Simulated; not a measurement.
## Nudged elastic band of CH7BrSSi

- system: CH7BrSSi
- method: RKS PBE0-D4/def2-SVP

One setting was made poor on purpose. It belongs to a series of runs on one base structure; here: an input spoilt on purpose.

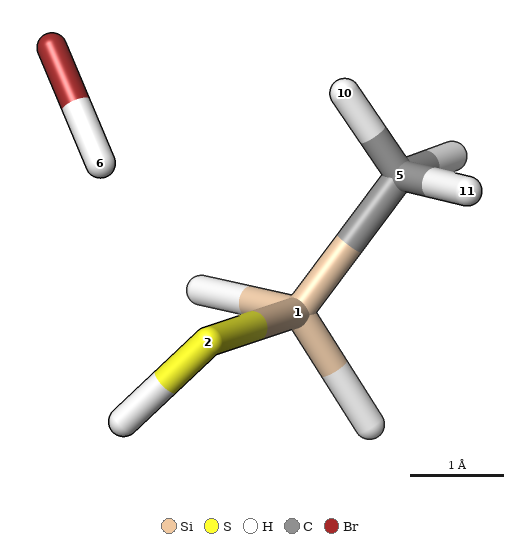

The input geometry (stick view, seen at a tilt; atoms are numbered from 1 in the order of the input). Bond lengths as drawn: Br–H 1.45 Å, C–H 1.10 Å, C–Si 1.87 Å, H–S 1.35 Å, H–Si 1.49 Å and S–Si 2.18 Å.

**What the run reported**

| quantity | value |
| --- | --- |
| outcome | refused by the program |
| hardware | 2 threads of Intel Xeon (Sapphire Rapids), 16 GiB of memory available, shared host |

**Diagnosis**

The program refused the input: “2 input errors — fix all and re-run 1. invalid value for `neb.images`: must be ≥ 1; got 0 2 …” A deliberately poor setting: bad input.

**The input**
```yaml
crystal:
  periodic: [false, false, false]
  atoms:
    - { symbol: Si, position_ang: [-0.862083, -0.468906, -0.076825] }
    - { symbol: S, position_ang: [0.911511, -1.706714, 0.18324] }
    - { symbol: H, position_ang: [-1.948093, -1.293089, -0.685626] }
    - { symbol: H, position_ang: [-1.312327, 0.003672, 1.264933] }
    - { symbol: C, position_ang: [-0.340849, 0.935947, -1.189483] }
    - { symbol: H, position_ang: [1.783618, 0.014847, 1.436125] }
    - { symbol: Br, position_ang: [2.069477, 1.265871, 2.111605] }
    - { symbol: H, position_ang: [0.4112, -2.437144, 1.204272] }
    - { symbol: H, position_ang: [-1.200908, 1.590588, -1.399954] }
    - { symbol: H, position_ang: [0.441444, 1.536687, -0.700372] }
    - { symbol: H, position_ang: [0.04701, 0.558241, -2.147816] }
basis:
  gaussian: { orbitals: def2-SVP }
hamiltonian:
  xc: pbe0
  dispersion: d4
neb:
  order_check: false
  images: 0
  f_tol: 0.03
  max_iterations: 8
  climbing: false
  final_atoms:
    - { symbol: Si, position_ang: [-0.98039752, 0.5366781, 0.58907741] }
    - { symbol: S, position_ang: [1.93497125, -2.09244799, -0.18012877] }
    - { symbol: H, position_ang: [-1.36774957, -0.89870555, 0.69885729] }
    - { symbol: H, position_ang: [-2.1376057, 1.3893051, 0.98468025] }
    - { symbol: C, position_ang: [-0.32952762, 0.96877699, -1.10148857] }
    - { symbol: H, position_ang: [1.9634215, -1.19027341, 0.82652067] }
    - { symbol: Br, position_ang: [0.60856686, 0.90020791, 2.13749382] }
    - { symbol: H, position_ang: [0.9150981, -2.76703013, 0.39013951] }
    - { symbol: H, position_ang: [-1.13262194, 0.85600291, -1.84777902] }
    - { symbol: H, position_ang: [0.03118445, 2.00761498, -1.12988406] }
    - { symbol: H, position_ang: [0.49466019, 0.2898711, -1.36738953] }
  initial_path:
    images:
      - { positions_ang: [[-0.862083, -0.468906, -0.076825], [0.911511, -1.706714, 0.18324], [-1.948093, -1.293089, -0.685626], [-1.312327, 0.003672, 1.264933], [-0.340849, 0.935947, -1.189483], [1.783618, 0.014847, 1.436125], [2.069477, 1.265871, 2.111605], [0.4112, -2.437144, 1.204272], [-1.200908, 1.590588, -1.399954], [0.441444, 1.536687, -0.700372], [0.04701, 0.558241, -2.147816]] }
      - { positions_ang: [[-0.82076185, -0.36993563, -0.00011054], [0.94663947, -1.77280441, 0.205103], [-1.83963499, -1.23848422, -0.64181524], [-1.34293345, -0.00845296, 1.32202808], [-0.32538454, 0.98156142, -1.19113112], [1.81257656, -0.16988378, 1.35015032], [1.80243456, 1.22241397, 2.00215872], [0.46884025, -2.42542422, 1.26923622], [-1.19552921, 1.61026684, -1.41115938], [0.4575179, 1.61320993, -0.77264754], [0.0362353, 0.55753306, -2.13171354]] }
      - { positions_ang: [[-0.7794407, -0.27096526, 0.07660392], [0.98176795, -1.83889481, 0.226966], [-1.73117697, -1.18387944, -0.59800449], [-1.37353989, -0.02057793, 1.37912317], [-0.30992008, 1.02717584, -1.19277924], [1.84153511, -0.35461455, 1.26417564], [1.53539211, 1.17895695, 1.89271244], [0.5264805, -2.41370445, 1.33420045], [-1.19015043, 1.62994567, -1.42236475], [0.47359179, 1.68973286, -0.84492307], [0.0254606, 0.55682513, -2.11561108]] }
      - { positions_ang: [[-0.73811955, -0.17199488, 0.15331838], [1.01689642, -1.90498522, 0.248829], [-1.62271896, -1.12927466, -0.55419373], [-1.40414634, -0.03270289, 1.43621825], [-0.29445562, 1.07279025, -1.19442736], [1.87049367, -0.53934533, 1.17820097], [1.26834967, 1.13549992, 1.78326616], [0.58412075, -2.40198467, 1.39916467], [-1.18477164, 1.64962451, -1.43357013], [0.48966569, 1.76625579, -0.91719861], [0.0146859, 0.55611719, -2.09950862]] }
      - { positions_ang: [[-0.75502162, -0.02834001, 0.2484473], [1.16310503, -1.96009008, 0.19691917], [-1.53981276, -1.07293417, -0.3564104], [-1.52204329, 0.1652447, 1.39618215], [-0.29283828, 1.07748025, -1.18185672], [1.89617989, -0.71150539, 1.09111463], [1.05964822, 1.08326234, 1.78696457], [0.65610619, -2.44911126, 1.28286003], [-1.17501649, 1.54468378, -1.49754513], [0.43105718, 1.83353121, -0.97855747], [0.07863593, 0.51777864, -1.98801912]] }
      - { positions_ang: [[-0.83014692, 0.15999936, 0.36199067], [1.42039377, -2.00420938, 0.07123653], [-1.48245836, -1.01485797, -0.0046545], [-1.72723076, 0.57326483, 1.25901485], [-0.30506806, 1.04124583, -1.15506734], [1.91859376, -0.87109473, 1.00291664], [0.90928777, 1.0222442, 1.90380765], [0.74243683, -2.55508422, 0.98528652], [-1.16088497, 1.31512349, -1.61428976], [0.29776627, 1.89155913, -1.02899967], [0.21731068, 0.44180946, -1.78114259]] }
      - { positions_ang: [[-0.90527222, 0.34833873, 0.47553404], [1.67768251, -2.04832869, -0.05444612], [-1.42510397, -0.95678176, 0.34710139], [-1.93241823, 0.98128497, 1.12184755], [-0.31729784, 1.00501141, -1.12827796], [1.94100763, -1.03068407, 0.91471865], [0.75892731, 0.96122605, 2.02065074], [0.82876747, -2.66105718, 0.68771302], [-1.14675345, 1.0855632, -1.73103439], [0.16447536, 1.94958706, -1.07944187], [0.35598544, 0.36584028, -1.57426606]] }
      - { positions_ang: [[-0.98039752, 0.5366781, 0.58907741], [1.93497125, -2.09244799, -0.18012877], [-1.36774957, -0.89870555, 0.69885729], [-2.1376057, 1.3893051, 0.98468025], [-0.32952762, 0.96877699, -1.10148857], [1.9634215, -1.19027341, 0.82652067], [0.60856686, 0.90020791, 2.13749382], [0.9150981, -2.76703013, 0.39013951], [-1.13262194, 0.85600291, -1.84777902], [0.03118445, 2.00761498, -1.12988406], [0.49466019, 0.2898711, -1.36738953]] }
```

Launch command:
```bash
dft run input.yaml --threads 2 --pin off --max-ram 3072MiB --backend cpu --events-out ev --progress --plain --runs-dir out
```

**Log**
```
Error: 2 input errors — fix all and re-run
  1. invalid value for `neb.images`: must be ≥ 1; got 0
  2. invalid value for `neb.initial_path`: its number of entries is 8 where neb.images is 0 — a listed band holds both endpoints and every movable image in path order, neb.images + 2 = 2 entries, and is never re-spaced: set neb.images to 6, or list 2 entries
```

The PBE0-D4/def2-SVP path search behind this (11 atoms in its input) lasted 0.03 s of wall time on 2 threads of Intel Xeon Platinum 8488C (Sapphire Rapids). The machine was shared with other jobs. The program was a development build.
